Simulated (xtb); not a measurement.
## Geometry relaxation, with input and output: CH5FNOSc (part 2 of 5)

CH5FNOSc; GFN1-xTB (xtb 6.7.1). The run did not end well. The geometry comes from this level: GFN2-xTB. The run did not end well; see the last part.

Geometry of the input (Å):
```
C  -1.1256  0.3402  1.8882
O  -0.3900  0.2961  0.6992
Sc 0.5612  0.3655  -0.8279
N  1.1400  -1.0820  -2.0664
F  1.0904  2.0024  -1.3494
H  -1.2096  1.3772  2.2454
H  -0.6317  -0.2615  2.6645
H  -2.1366  -0.0602  1.7265
H  1.6800  -0.8837  -2.9122
H  1.0218  -2.0940  -2.0678
```

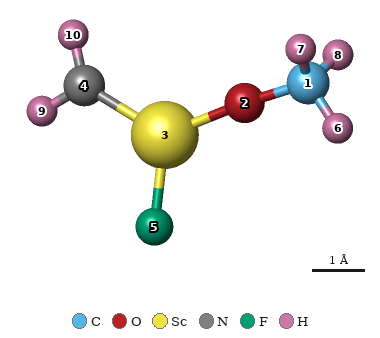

Fig. 1: The starting structure (ball-and-stick view, seen at a tilt; atoms are numbered from 1 in the order of the input). Sticks mark near contacts.

## What the program printed, continued
```
 iter      E             dE          RMSdq      gap      omega  full diag
   1   -144.9906187 -0.144991E+03  0.722E+00    0.23       0.0  T
   2   -136.5616915  0.842893E+01  0.143E+01    1.35       1.0  T
   3   -147.3143231 -0.107526E+02  0.335E+00    2.18       1.0  T
   4   -147.3408571 -0.265340E-01  0.224E+00    1.56       1.0  T
   5   -147.0070141  0.333843E+00  0.345E+00    0.08       1.0  T
   6   -147.3559462 -0.348932E+00  0.107E+00    0.42       1.0  T
   7   -147.3664744 -0.105282E-01  0.767E-01    0.44       1.0  T
   8   -147.3724234 -0.594900E-02  0.552E-01    0.44       1.0  T
   9   -147.3773183 -0.489494E-02  0.258E-01    0.34       1.0  T
  10   -147.3754655  0.185277E-02  0.331E-01    0.11       1.0  T
  11   -147.3780697 -0.260411E-02  0.168E-01    0.14       1.0  T
  12   -147.3628334  0.152362E-01  0.694E-01    0.07       1.0  T
  13   -147.3755844 -0.127509E-01  0.325E-01    0.11       1.0  T
  14   -147.3774950 -0.191061E-02  0.215E-01    0.13       1.0  T
  15   -147.3786443 -0.114935E-02  0.953E-02    0.15       1.0  T
  16   -147.3787685 -0.124203E-03  0.701E-02    0.16       1.0  T
  17   -147.3788464 -0.779309E-04  0.473E-02    0.17       1.0  T
  18   -147.3788868 -0.403082E-04  0.287E-02    0.17       1.1  T
  19   -147.3789016 -0.148453E-04  0.170E-02    0.18       1.9  T
  20   -147.3789075 -0.588649E-05  0.836E-03    0.18       3.8  T
  21   -147.3789090 -0.154526E-05  0.270E-03    0.18      11.7  T
  22   -147.3789091 -0.976893E-07  0.134E-03    0.18      23.5  T
  23   -147.3789091 -0.112389E-07  0.113E-03    0.18      28.0  T
  24   -147.3789092 -0.152801E-07  0.604E-04    0.18      52.4  T
  25   -147.3789092 -0.526722E-08  0.190E-04    0.18     166.2  T
  26   -147.3789092 -0.100033E-08  0.412E-05    0.18     767.6  T
     SCC iter.                  ...        0 min,  0.006 sec
     gradient                   ...        0 min,  0.004 sec
 * total energy  :  -145.4902078 Eh     change       -0.2102971E+02 Eh
   gradient norm :    21.3378157 Eh/α   predicted    -0.1777143E+02 ( -15.49%)
   displ. norm   :     0.9815506 α      lambda       -0.2093654E+02
   maximum displ.:     0.4927570 α      in ANC's #22, #24, #16, ...

........................................................................
.............................. CYCLE    4 ..............................
........................................................................

 iter      E             dE          RMSdq      gap      omega  full diag
   1   -178.1225518 -0.178123E+03  0.717E+00    0.73       0.0  T
   2   -175.2797233  0.284283E+01  0.119E+01    1.44       1.0  T
   3   -179.9763819 -0.469666E+01  0.256E+00    1.58       1.0  T
   4   -179.9996330 -0.232512E-01  0.153E+00    0.89       1.0  T
   5   -179.3662800  0.633353E+00  0.366E+00    0.22       1.0  T
   6   -179.9940865 -0.627807E+00  0.598E-01    0.77       1.0  T
   7   -180.0044680 -0.103815E-01  0.357E-01    0.53       1.0  T
   8   -180.0061202 -0.165219E-02  0.299E-01    0.47       1.0  T
   9   -180.0067047 -0.584516E-03  0.256E-01    0.43       1.0  T
  10   -180.0082927 -0.158796E-02  0.184E-01    0.36       1.0  T
  11   -180.0087777 -0.484968E-03  0.139E-01    0.31       1.0  T
  12   -180.0093050 -0.527371E-03  0.751E-02    0.26       1.0  T
  13   -180.0094851 -0.180064E-03  0.116E-02    0.21       2.7  T
  14   -180.0094499  0.352155E-04  0.299E-02    0.20       1.1  T
  15   -180.0094910 -0.411062E-04  0.243E-03    0.21      13.0  T
  16   -180.0094909  0.398992E-07  0.220E-03    0.21      14.4  T
  17   -180.0094912 -0.224762E-06  0.174E-04    0.22     181.9  T
  18   -180.0094912  0.173770E-09  0.178E-04    0.22     177.9  T
     SCC iter.                  ...        0 min,  0.004 sec
     gradient                   ...        0 min,  0.004 sec
 * total energy  :  -167.0476867 Eh     change       -0.2155748E+02 Eh
   gradient norm :    39.3338011 Eh/α   predicted    -0.2055384E+02 (  -4.66%)
   displ. norm   :     0.9924057 α      lambda       -0.3903210E+02
   maximum displ.:     0.5709497 α      in ANC's #22, #17, #8, ...

........................................................................
.............................. CYCLE    5 ..............................
........................................................................

 iter      E             dE          RMSdq      gap      omega  full diag
   1   -191.5180556 -0.191518E+03  0.120E+01    0.38       0.0  T
   2   -196.2391583 -0.472110E+01  0.104E+01    0.48       1.0  T
   3   -198.7966597 -0.255750E+01  0.585E+00    0.41       1.0  T
   4   -199.8648227 -0.106816E+01  0.326E+00    1.79       1.0  T
   5   -199.6800750  0.184748E+00  0.356E+00    0.65       1.0  T
   6   -198.9752037  0.704871E+00  0.532E+00    0.70       1.0  T
   7   -198.9438683  0.313354E-01  0.544E+00    0.74       1.0  T
   8   -199.8959955 -0.952127E+00  0.149E+00    1.52       1.0  T
   9   -199.9033787 -0.738318E-02  0.105E+00    0.68       1.0  T
  10   -199.9012184  0.216033E-02  0.120E+00    0.92       1.0  T
  11   -199.9032169 -0.199851E-02  0.105E+00    0.72       1.0  T
  12   -199.3475663  0.555651E+00  0.491E+00    1.70       1.0  T
  13   -199.3629009 -0.153346E-01  0.480E+00    1.68       1.0  T
  14   -199.3707416 -0.784072E-02  0.476E+00    1.65       1.0  T
  15   -199.3723235 -0.158186E-02  0.479E+00    1.62       1.0  T
  16   -199.8939962 -0.521673E+00  0.166E+00    1.54       1.0  T
  17   -199.9062593 -0.122631E-01  0.759E-01    0.36       1.0  T
  18   -199.5710274  0.335232E+00  0.348E+00    0.47       1.0  T
  19   -199.8923137 -0.321286E+00  0.179E+00    1.67       1.0  T
  20   -199.9040506 -0.117369E-01  0.952E-01    0.67       1.0  T
  21   -199.9053559 -0.130528E-02  0.855E-01    0.46       1.0  T
  22   -199.9091844 -0.382848E-02  0.697E-01    0.21       1.0  T
  23   -199.9045601  0.462425E-02  0.711E-01    0.02       1.0  T
  24   -199.9014033  0.315679E-02  0.117E+00    1.04       1.0  T
  25   -199.8931361  0.826725E-02  0.929E-01    0.01       1.0  T
  26   -199.9020399 -0.890382E-02  0.111E+00    0.97       1.0  T
  27   -199.9198181 -0.177782E-01  0.222E-01    0.06       1.0  T
  28   -199.9054088  0.144093E-01  0.844E-01    0.50       1.0  T
  29   -199.6825698  0.222839E+00  0.274E+00    0.13       1.0  T
  30   -199.8997085 -0.217139E+00  0.127E+00    1.24       1.0  T
  31   -199.9054540 -0.574551E-02  0.828E-01    0.47       1.0  T
  32   -199.9212905 -0.158365E-01  0.810E-02    0.08       1.0  T
  33   -199.9064997  0.147909E-01  0.758E-01    0.34       1.0  T
  34   -199.7698012  0.136698E+00  0.218E+00    0.07       1.0  T
  35   -199.9018919 -0.132091E+00  0.111E+00    1.00       1.0  T
  36   -199.9074172 -0.552539E-02  0.712E-01    0.27       1.0  T
  37   -199.9212247 -0.138074E-01  0.730E-02    0.07       1.0  T
  38   -199.9073895  0.138351E-01  0.713E-01    0.27       1.0  T
  39   -199.8185905  0.887990E-01  0.179E+00    0.04       1.0  T
  40   -199.9038175 -0.852270E-01  0.958E-01    0.74       1.0  T
  41   -199.9154199 -0.116024E-01  0.445E-01    0.14       1.0  T
  42   -199.9176584 -0.223853E-02  0.351E-01    0.12       1.0  T
  43   -199.9182391 -0.580763E-03  0.310E-01    0.05       1.0  T
  44   -199.9081488  0.100904E-01  0.682E-01    0.24       1.0  T
  45   -199.7404933  0.167655E+00  0.239E+00    0.08       1.0  T
  46   -199.9032343 -0.162741E+00  0.998E-01    0.82       1.0  T
  47   -199.9078570 -0.462273E-02  0.691E-01    0.25       1.0  T
  48   -199.9206994 -0.128423E-01  0.149E-01    0.09       1.0  T
  49   -199.9159706  0.472872E-02  0.423E-01    0.13       1.0  T
  50   -199.8899579  0.260128E-01  0.990E-01    0.01       1.0  T
  51   -199.9060329 -0.160750E-01  0.781E-01    0.40       1.0  T
  52   -199.9038082  0.222470E-02  0.743E-01    0.02       1.0  T
  53   -199.9062649 -0.245675E-02  0.764E-01    0.37       1.0  T
  54   -199.9132882 -0.702330E-02  0.503E-01    0.04       1.0  T
  55   -199.9073730  0.591520E-02  0.709E-01    0.27       1.0  T
  56   -199.8912800  0.160930E-01  0.972E-01    0.01       1.0  T
  57   -199.9062807 -0.150006E-01  0.763E-01    0.36       1.0  T
  58   -199.9180204 -0.117397E-01  0.323E-01    0.05       1.0  T
  59   -199.9092807  0.873971E-02  0.643E-01    0.21       1.0  T
  60   -199.8872901  0.219905E-01  0.103E+00    0.01       1.0  T
  61   -199.9064624 -0.191722E-01  0.751E-01    0.34       1.0  T
  62   -199.9181956 -0.117333E-01  0.315E-01    0.05       1.0  T
  63   -199.9100879  0.810772E-02  0.618E-01    0.20       1.0  T
  64   -199.8954382  0.146497E-01  0.902E-01    0.01       1.0  T
  65   -199.9070872 -0.116490E-01  0.720E-01    0.29       1.0  T
  66   -199.9140435 -0.695636E-02  0.480E-01    0.04       1.0  T
  67   -199.9092898  0.475376E-02  0.643E-01    0.21       1.0  T
  68   -199.9041342  0.515558E-02  0.736E-01    0.02       1.0  T
  69   -199.9081344 -0.400016E-02  0.680E-01    0.24       1.0  T
  70   -199.9100235 -0.188918E-02  0.597E-01    0.03       1.0  T
  71   -199.9091183  0.905264E-03  0.648E-01    0.22       1.0  T
  72   -199.9085605  0.557748E-03  0.634E-01    0.03       1.0  T
  73   -199.9092676 -0.707130E-03  0.643E-01    0.21       1.0  T
  74   -199.9090492  0.218424E-03  0.622E-01    0.03       1.0  T
  75   -199.9095993 -0.550128E-03  0.633E-01    0.21       1.0  T
  76   -199.9098622 -0.262824E-03  0.601E-01    0.03       1.0  T
  77   -199.9101013 -0.239112E-03  0.617E-01    0.20       1.0  T
  78   -199.9100383  0.629661E-04  0.597E-01    0.03       1.0  T
  79   -199.9104631 -0.424766E-03  0.606E-01    0.19       1.0  T
  80   -199.9105408 -0.776745E-04  0.583E-01    0.03       1.0  T
  81   -199.9108990 -0.358286E-03  0.592E-01    0.18       1.0  T
  82   -199.9110466 -0.147553E-03  0.569E-01    0.03       1.0  T
  83   -199.9113661 -0.319544E-03  0.578E-01    0.18       1.0  T
  84   -199.9115076 -0.141465E-03  0.557E-01    0.03       1.0  T
  85   -199.9118290 -0.321385E-03  0.563E-01    0.17       1.0  T
  86   -199.9120065 -0.177513E-03  0.542E-01    0.04       1.0  T
  87   -199.9123129 -0.306346E-03  0.548E-01    0.17       1.0  T
  88   -199.9125240 -0.211169E-03  0.527E-01    0.04       1.0  T
  89   -199.9128158 -0.291735E-03  0.531E-01    0.16       1.0  T
  90   -199.9130493 -0.233545E-03  0.511E-01    0.04       1.0  T
  91   -199.9133313 -0.281996E-03  0.514E-01    0.16       1.0  T
  92   -199.9135864 -0.255097E-03  0.494E-01    0.04       1.0  T
  93   -199.9138598 -0.273360E-03  0.496E-01    0.15       1.0  T
  94   -199.9141349 -0.275102E-03  0.477E-01    0.04       1.0  T
  95   -199.9144005 -0.265636E-03  0.477E-01    0.15       1.0  T
  96   -199.9146922 -0.291725E-03  0.458E-01    0.04       1.0  T
  97   -199.9149513 -0.259122E-03  0.457E-01    0.14       1.0  T
  98   -199.9152563 -0.304966E-03  0.438E-01    0.04       1.0  T
  99   -199.9155099 -0.253577E-03  0.436E-01    0.14       1.0  T
 100   -199.9158246 -0.314753E-03  0.417E-01    0.04       1.0  T
 101   -199.9160733 -0.248673E-03  0.414E-01    0.13       1.0  T
 102   -199.9163940 -0.320705E-03  0.395E-01    0.05       1.0  T
 103   -199.9166381 -0.244049E-03  0.391E-01    0.13       1.0  T
 104   -199.9169604 -0.322383E-03  0.372E-01    0.05       1.0  T
 105   -199.9171997 -0.239252E-03  0.366E-01    0.12       1.0  T
 106   -199.9175190 -0.319340E-03  0.347E-01    0.05       1.0  T
 107   -199.9177527 -0.233715E-03  0.341E-01    0.12       1.0  T
 108   -199.9180639 -0.311121E-03  0.321E-01    0.05       1.0  T
 109   -199.9182906 -0.226761E-03  0.314E-01    0.11       1.0  T
 110   -199.9185880 -0.297334E-03  0.294E-01    0.05       1.0  T
 111   -199.9188056 -0.217626E-03  0.286E-01    0.11       1.0  T
 112   -199.9190833 -0.277751E-03  0.267E-01    0.05       1.0  T
 113   -199.9192889 -0.205530E-03  0.257E-01    0.11       1.0  T
 114   -199.9195413 -0.252458E-03  0.238E-01    0.06       1.0  T
 115   -199.9197311 -0.189816E-03  0.227E-01    0.10       1.0  T
 116   -199.9199532 -0.222036E-03  0.209E-01    0.06       1.0  T
 117   -199.9201233 -0.170154E-03  0.197E-01    0.10       1.0  T
 118   -199.9203110 -0.187710E-03  0.179E-01    0.06       1.0  T
 119   -199.9204578 -0.146787E-03  0.167E-01    0.09       1.0  T
 120   -199.9206092 -0.151409E-03  0.151E-01    0.06       1.0  T
 121   -199.9207300 -0.120723E-03  0.138E-01    0.09       1.0  T
 122   -199.9208456 -0.115603E-03  0.123E-01    0.07       1.0  T
 123   -199.9209393 -0.937374E-04  0.111E-01    0.09       1.0  T
 124   -199.9210222 -0.828921E-04  0.980E-02    0.07       1.0  T
 125   -199.9210903 -0.680702E-04  0.867E-02    0.09       1.0  T
 126   -199.9211457 -0.554195E-04  0.754E-02    0.07       1.0  T
 127   -199.9211915 -0.458436E-04  0.653E-02    0.08       1.0  T
 128   -199.9212259 -0.343445E-04  0.560E-02    0.07       1.0  T
 129   -199.9212543 -0.284438E-04  0.474E-02    0.08       1.0  T
 130   -199.9212740 -0.196462E-04  0.401E-02    0.07       1.0  T
 131   -199.9212902 -0.161856E-04  0.332E-02    0.08       1.0  T
 132   -199.9213005 -0.103484E-04  0.276E-02    0.07       1.1  T
 133   -199.9213090 -0.852401E-05  0.222E-02    0.08       1.4  T
 134   -199.9213143 -0.525608E-05  0.180E-02    0.07       1.8  T
 135   -199.9213186 -0.430100E-05  0.137E-02    0.08       2.3  T
 136   -199.9213211 -0.253049E-05  0.103E-02    0.08       3.1  T
 137   -199.9213230 -0.189872E-05  0.684E-03    0.08       4.6  T
 138   -199.9213239 -0.927231E-06  0.411E-03    0.08       7.7  T
 139   -199.9213244 -0.461657E-06  0.150E-03    0.08      21.0  T
 140   -199.9213245 -0.658818E-07  0.359E-04    0.08      88.1  T
 141   -199.9213245 -0.376167E-08  0.109E-04    0.08     290.6  T
 142   -199.9213245 -0.382499E-09  0.189E-05    0.08    1671.5  T
     SCC iter.                  ...        0 min,  0.057 sec
     gradient                   ...        0 min,  0.004 sec
 * total energy  :  -113.1944929 Eh     change        0.5385319E+02 Eh
   gradient norm :   384.2315777 Eh/α   predicted    -0.3873681E+02 (-171.93%)
   displ. norm   :     0.4968556 α      lambda       -0.1850777E+03
   maximum displ.:     0.2795331 α      in ANC's #22, #18, #17, ...

........................................................................
.............................. CYCLE    6 ..............................
........................................................................

 iter      E             dE          RMSdq      gap      omega  full diag
   1   -192.8466155 -0.192847E+03  0.639E+00    2.31       0.0  T
   2   -193.1637843 -0.317169E+00  0.428E+00    0.04       1.0  T
   3   -192.5045519  0.659232E+00  0.640E+00    1.81       1.0  T
   4   -193.9637655 -0.145921E+01  0.269E+00    0.42       1.0  T
   5   -194.0328858 -0.691203E-01  0.165E+00    0.27       1.0  T
   6   -193.9591346  0.737512E-01  0.191E+00    0.29       1.0  T
   7   -193.9833487 -0.242141E-01  0.211E+00    0.18       1.0  T
   8   -194.0727540 -0.894053E-01  0.115E+00    0.18       1.0  T
   9   -194.0734180 -0.664012E-03  0.104E+00    0.05       1.0  T
  10   -194.0996499 -0.262319E-01  0.305E-01    0.06       1.0  T
  11   -194.0994593  0.190610E-03  0.326E-01    0.03       1.0  T
  12   -194.1024679 -0.300866E-02  0.122E-02    0.04       2.6  T
  13   -194.1024405  0.274074E-04  0.340E-02    0.05       1.0  T
  14   -194.1024631 -0.225326E-04  0.179E-02    0.04       1.8  T
  15   -194.1024704 -0.731006E-05  0.568E-03    0.04       5.6  T
  16   -194.1024714 -0.991147E-06  0.578E-04    0.04      54.7  T
  17   -194.1024714 -0.105277E-07  0.201E-04    0.04     157.6  T
  18   -194.1024714  0.545128E-10  0.195E-04    0.04     162.3  T
  19   -194.1024714 -0.985040E-09  0.127E-05    0.04    2490.3  T
     SCC iter.                  ...        0 min,  0.004 sec
     gradient                   ...        0 min,  0.005 sec
 * total energy  :  -159.1549933 Eh     change       -0.4596050E+02 Eh
   gradient norm :    72.6936317 Eh/α   predicted    -0.1153835E+03 ( 151.05%)
   displ. norm   :     0.9697930 α      lambda       -0.5414322E+02
   maximum displ.:     0.5195577 α      in ANC's #24, #22, #18, ...

........................................................................
.............................. CYCLE    7 ..............................
........................................................................
```

Cost: the xtb run behind this (10 atoms in its input) lasted 0.32 s of wall time on one thread of Intel Xeon at 2.7 GHz. Command: `xtb geom.xyz -o vtight --gfn 1 > geom.out 2> xtb.err`. The host was shared with other jobs, which can slow a run.
